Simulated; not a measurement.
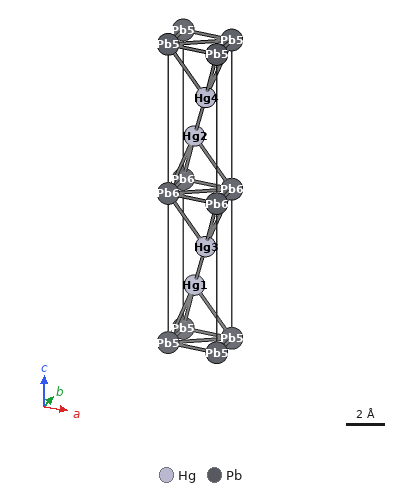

*The input geometry (ball-and-stick view of the cell of the calculation, seen slightly off an axis; atoms are numbered from 1 in the order of the input).*

## Run report: Hg$_{2}$Pb, single-point calculation

Hg$_{2}$Pb (P-3m1, 6 atoms in the cell), computed with DFT PBE, scalar-relativistic, plane waves, PAW, no spin polarisation.

The structure was made by a generator, so it may or may not be a known phase. Figures and captions count atoms from 1; the log counts them from 0 in places.

## The input
```yaml
crystal:
  lattice:
    - [3.4988908114, 0.0, 0.0]
    - [-1.7494454057, 3.0301283278, 0.0]
    - [0.0, 0.0, 16.1084387969]
  atoms:
    - { symbol: Hg, position: [0.3333333333, 0.6666666667, 0.1717469816] }
    - { symbol: Hg, position: [0.3333333333, 0.6666666667, 0.6717469816] }
    - { symbol: Hg, position: [0.6666666667, 0.3333333333, 0.3282530184] }
    - { symbol: Hg, position: [0.6666666667, 0.3333333333, 0.8282530184] }
    - { symbol: Pb, position: [0.0, 0.0, 1.0] }
    - { symbol: Pb, position: [0.0, 1.0, 0.5] }
basis:
  ecutwfc: 420
kpoints:
  mp_grid: { grid: [6, 6, 2] }
hamiltonian:
  xc: pbe
scf:
  occupations: { method: gaussian, width: 0.2 }
  lower_state_search: "off"
output:
  forces: true
  stress: true
  eigenvalues: true
```

Machine: 1 thread of Arm Neoverse N1, 16 GiB of memory available, shared host.

Run as:
```bash
dft run input.yaml --threads 1 --pin off --max-ram 2560MiB --backend cpu --events-out ev --progress --plain --runs-dir out
```

## The program's output
```
Engine: dft, aarch64-unknown-linux-gnu
Pseudopotentials: kind: paw
Pseudopotential: Hg, paw, valence charge 20, recommended cutoff 420 eV (normal), Hg.paw
Pseudopotential: Pb, paw, valence charge 14, recommended cutoff 420 eV (normal), Pb.paw
Functional definition: PBE
  parameter kappa = 0.804
  parameter beta = 0.06672455060314922
  exchange = pbe_x(kappa = kappa, mu = beta*pi^2/3)
  correlation = pbe_c(beta = beta)
Crystal: 6 atoms, lattice volume = 170.783 Å³
Basis set: ecut = 420 eV, 3299 PW (Γ), exchange–correlation on 48×48×216 points (8 copies of the dense FFT grid, shifted against one another)
Bands: 65, of which v1, the nominal top of the filled ones, is band 54 counted from 1 (53 counted from 0)
Symmetry: 24 space group operations
Space group: P-3m1 (ITA 164), of the structure as read, at distance tolerance 5.5e-5 Å
k-points: 14 of 72
Non-local potential: Hg, projectors of the file, l = 0: 3, l = 1: 2, l = 2: 2, l = 3: 1
Non-local potential: Pb, projectors of the file, l = 0: 2, l = 1: 2, l = 2: 2, l = 3: 2
PAW form: soft (Blöchl's): semilocal exchange-correlation on the pseudo side does not see the compensation charge
PAW one-centre angular grid: Hg, 590 points (default); XC on 64 Gauss nodes
PAW one-centre angular grid: Pb, 590 points (default); XC on 64 Gauss nodes
Initial density: superposition of atomic densities (neutral atoms: chi_scale 0, normalization atom), corrected by the library's trained network
Initial wavefunctions: pseudopotential atomic-orbital guess
Functional: x = pbe(κ = 0.804, μ = 0.2195149727645171), c = pbe(β = 0.06672455060314922)
SCF iter   1: F=—  HF=-79066.424907 eV  |F-HF|=—  |Δ(HF+E_count)|=         —  Δρ=2.51e-3  dr2=7.34e-2  ethr=1.77e-3  ⟨swp⟩=8.7  Hψ=3470  notcnv=0
preconditioner: auto → Kerker (q_TF=auto, 2.528 Å⁻¹)  [metal: Δε(μ)=0.078 eV  Ē_g=12.652 eV  σ=0.200 eV  W_gap=0.22  n_scr=54 (ndim 8)  ℏωp=24.8 eV  f_vac=0.000  D(μ)=3.61/eV (n_scr^D=10)]
SCF iter   2: F=—  HF=-79066.422512 eV  |F-HF|=—  |Δ(HF+E_count)|=   2.40e-3  Δρ=1.78e-3  dr2=4.43e-2  ethr=6.80e-5  ⟨swp⟩=1.0  Hψ=1050  notcnv=0
SCF iter   3: F=—  HF=-79066.414294 eV  |F-HF|=—  |Δ(HF+E_count)|=   8.22e-3  Δρ=4.99e-4  dr2=3.62e-3  ethr=4.10e-5  ⟨swp⟩=2.0  Hψ=902  notcnv=0
SCF iter   4: F=—  HF=-79066.413675 eV  |F-HF|=—  |Δ(HF+E_count)|=   6.19e-4  Δρ=2.23e-4  dr2=1.27e-4  ethr=3.36e-6  ⟨swp⟩=2.0  Hψ=997  notcnv=0
SCF iter   5: F=—  HF=-79066.413691 eV  |F-HF|=—  |Δ(HF+E_count)|=   1.62e-5  Δρ=5.85e-5  dr2=1.08e-5  ethr=1.17e-7  ⟨swp⟩=2.0  Hψ=1258  notcnv=0
SCF iter   6: F=—  HF=-79066.413673 eV  |F-HF|=—  |Δ(HF+E_count)|=   1.86e-5  Δρ=1.99e-5  dr2=1.22e-6  ethr=1.00e-8  ⟨swp⟩=2.0  Hψ=1339  notcnv=0
SCF iter   7: F=—  HF=-79066.413673 eV  |F-HF|=—  |Δ(HF+E_count)|=   3.26e-7  Δρ=8.25e-6  dr2=2.17e-7  ethr=1.13e-9  ⟨swp⟩=2.0  Hψ=1257  notcnv=0
SCF iter   8: F=-79066.413673 eV  HF=-79066.413673 eV  |F-HF|=3.33e-9  |Δ(HF+E_count)|=   4.87e-8  Δρ=2.79e-6  dr2=1.79e-8  ethr=9.26e-11  ⟨swp⟩=11.4  Hψ=4050  notcnv=0
SCF 1 converged in 8 iterations: F = -79066.413673 eV  dr2 = 1.79e-8
  greatest PAW one-centre occupation: 1.000 electrons in one spin orbital (limit 2), on the Hg atom at site 3 (counted from 0), in its partial waves of l = 0
SCF converged after 8 iterations
Free energy (F): -79066.413673 eV
Harris-Foulkes:  -79066.413673 eV  (|F-HF|=3.33e-9)
Internal energy: -79066.334974 eV  (E = F + TS)
E sigma→0 (E₀):  -79066.374324 eV
Entropy (-TS):   -0.078699 eV (-13.117 meV/atom)
Fermi energy:    11.808814 eV
--- Per-component energies (eV) ---
  E_band       = -1833.275484
  E_kinetic    = 2993.827824
  E_local      = -13915.940036  (includes V_loc(G=0)·N_el)
  E_nonlocal   = 988.729790
  E_hartree    = 5927.882667
  E_xc         = -1322.947596
  E_vxc        = -1313.406292  (∫ρ·V_xc dr)
  E_paw        = -60591.433682  (= ΣΔE_a)
  E_vpaw       = -2442.261070  (= ΣTr[D̂ρ^β])
  E_aug_tail   = 0.003853  (compensation charges beyond the density's cutoff)
  E_ewald      = -13146.457793
  E_smearing   = -0.078699  (= −TS)
  E_closure    = -0.000000  (closes the sum)
  Σ components = -79066.413673   (vs F -79066.413673, Δ=0.00e0)
--- Forces (eV/Å), atoms counted from 1 ---
  atom   1  Hg    -0.00000000    -0.00000000     0.06637055
  atom   2  Hg     0.00000000    -0.00000000     0.06637055
  atom   3  Hg     0.00000000     0.00000000    -0.06637055
  atom   4  Hg    -0.00000000     0.00000000    -0.06637055
  atom   5  Pb     0.00000000     0.00000000     0.00000000
  atom   6  Pb     0.00000000    -0.00000000     0.00000000
  max |Σ_I F_I| component: 9.25e-18 eV/Å
--- Stress (GPa, compression-positive) ---
       -0.224016       0.000000       0.000000
        0.000000      -0.224016       0.000000
        0.000000       0.000000       0.931564
  P = ⅓ Tr σ = 0.1612 GPa (1.612 kbar)
--- Band table (eV; the first three rows and the last of 14) ---
  k-point 0: bands = ["-102.8632", "-102.8632", "-102.8627", "-102.8627", "-51.3268", "-51.3268", "-51.3114", "-51.3114", "-51.2981", "-51.2981", "-51.2981", "-51.2981", "-51.2944", "-51.2944", "-51.2944", "-51.2944", "-5.5033", "-5.5032", "-5.4510", "-5.4510", "-5.4510", "-5.4510", "-5.3166", "-5.3166", "-5.3166", "-5.3166", "1.0760", "1.1428", "4.1790", "4.5058", "4.5212", "4.7163", "5.0108", "5.0108", "5.0192", "5.0192", "5.0504", "5.0504", "5.0524", "5.0524", "5.0816", "5.4088", "5.4182", "5.4182", "5.4198", "5.4198", "5.6972", "5.6972", "5.7070", "5.7070", "6.3245", "8.7735", "9.5374", "13.7730", "13.9401", "18.2209", "18.2209", "18.2739", "18.2739", "18.9294", "20.3712", "21.6564", "21.6564", "21.7320", "21.7782"]
  k-point 1: bands = ["-102.8632", "-102.8632", "-102.8627", "-102.8627", "-51.3268", "-51.3268", "-51.3114", "-51.3114", "-51.2981", "-51.2981", "-51.2981", "-51.2981", "-51.2944", "-51.2944", "-51.2944", "-51.2944", "-5.5033", "-5.5033", "-5.4510", "-5.4510", "-5.4510", "-5.4510", "-5.3166", "-5.3166", "-5.3166", "-5.3166", "1.1084", "1.1084", "4.4206", "4.4206", "4.5315", "4.5315", "5.0149", "5.0149", "5.0149", "5.0149", "5.0515", "5.0515", "5.0515", "5.0515", "5.1420", "5.1420", "5.4190", "5.4190", "5.4190", "5.4190", "5.7021", "5.7021", "5.7021", "5.7021", "7.3257", "7.3257", "11.3736", "11.3736", "16.5962", "16.5962", "18.2471", "18.2471", "18.2471", "18.2471", "21.7084", "21.7084", "21.8208", "21.8208", "21.8208"]
  k-point 2: bands = ["-102.8632", "-102.8632", "-102.8627", "-102.8627", "-51.3259", "-51.3259", "-51.3126", "-51.3126", "-51.2996", "-51.2996", "-51.2988", "-51.2988", "-51.2964", "-51.2964", "-51.2948", "-51.2948", "-5.4905", "-5.4904", "-5.4363", "-5.4363", "-5.3911", "-5.3911", "-5.3510", "-5.3509", "-5.3243", "-5.3243", "1.5180", "1.5711", "4.6068", "4.6655", "4.6825", "4.8821", "4.9344", "4.9605", "5.0233", "5.0673", "5.0673", "5.0711", "5.1678", "5.1717", "5.2013", "5.2014", "5.3511", "5.3784", "5.4431", "5.4461", "5.5754", "5.7176", "5.7189", "6.0872", "6.8926", "9.0423", "10.2703", "13.9372", "14.0399", "14.8941", "15.3762", "17.0882", "17.1487", "17.9075", "18.7663", "18.9959", "19.6635", "20.2162", "20.3941"]
  k-point 13: bands = ["-102.8628", "-102.8628", "-102.8628", "-102.8628", "-51.3196", "-51.3196", "-51.3196", "-51.3196", "-51.3048", "-51.3048", "-51.3007", "-51.3007", "-51.3007", "-51.3007", "-51.2993", "-51.2993", "-5.4097", "-5.4097", "-5.4097", "-5.4097", "-5.3437", "-5.3437", "-5.3437", "-5.3437", "-5.3353", "-5.3353", "4.1128", "4.1128", "4.7686", "4.7686", "4.7686", "4.7686", "4.8357", "4.8357", "5.1784", "5.1784", "5.2081", "5.2081", "5.2081", "5.2081", "5.5010", "5.5010", "5.6394", "5.6394", "5.6394", "5.6394", "5.8787", "5.8787", "9.3434", "9.3434", "9.3434", "9.3434", "11.1033", "11.1033", "11.1033", "11.1033", "12.0491", "12.0491", "14.3465", "14.3465", "14.3465", "14.3465", "14.4021", "14.4021", "17.5425"]
```

## Key numbers

| quantity | value |
| --- | --- |
| outcome | converged |
| space group (tolerance 0.01 Å) | P-3m1 (164) |
| electrons treated | 108 |
| free energy | −79066.4137 eV |
| Fermi energy | 11.809 eV |
| gap on the k-point mesh | none (metallic) |
| pressure | 0.16 GPa |
| largest force (length of the vector) | 0.066 eV/Å |
| wall time | 13 s |
| peak memory | 0.44 GiB |

Spin–orbit coupling is left out, which matters for Hg and Pb.
